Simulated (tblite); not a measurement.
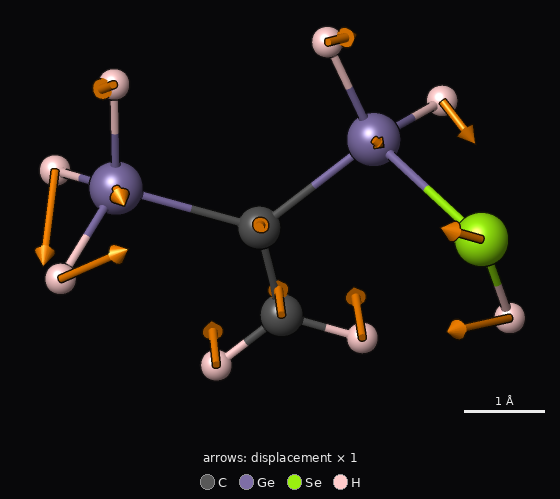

This is a relaxation of C2H8Ge2Se. The starting structure is drawn; orange arrows show the displacements, at their true length. The two geometries are superimposed by the best rigid fit.

The picture is a ball-and-stick view, seen at a tilt.

All numbers below come from GFN2-xTB geometry optimisation, gas phase (tblite). 

Question: What did the optimiser do to the structure, and how much energy did it gain?

Answer: The atom that moves furthest after the best rigid fit is an H atom (1.48 Å). By element the largest moves are H 1.48 Å, C 0.78 Å, Se 0.72 Å, Ge 0.37 Å. Some distances before and after: H–Se 1.539 → 1.440 Å, Ge–H 1.557 → 1.493 Å, C–Ge 1.903 → 1.948 Å, Ge–H 1.562 → 1.520 Å. Among the angles between lasting bonds that change: Se–Ge–H 110.0° → 104.8°, C–Ge–Se 109.5° → 112.4°, H–C–H 118.8° → 116.1°. Among other motions, groups turn about C–Ge by about 60°, C–Ge by about 45°. After 176 geometry steps the energy has fallen by 29.2 kJ/mol. Cost: 1.8 s on 1 thread of Intel(R) Xeon(R) Processor @ 2.70GHz (shared host).
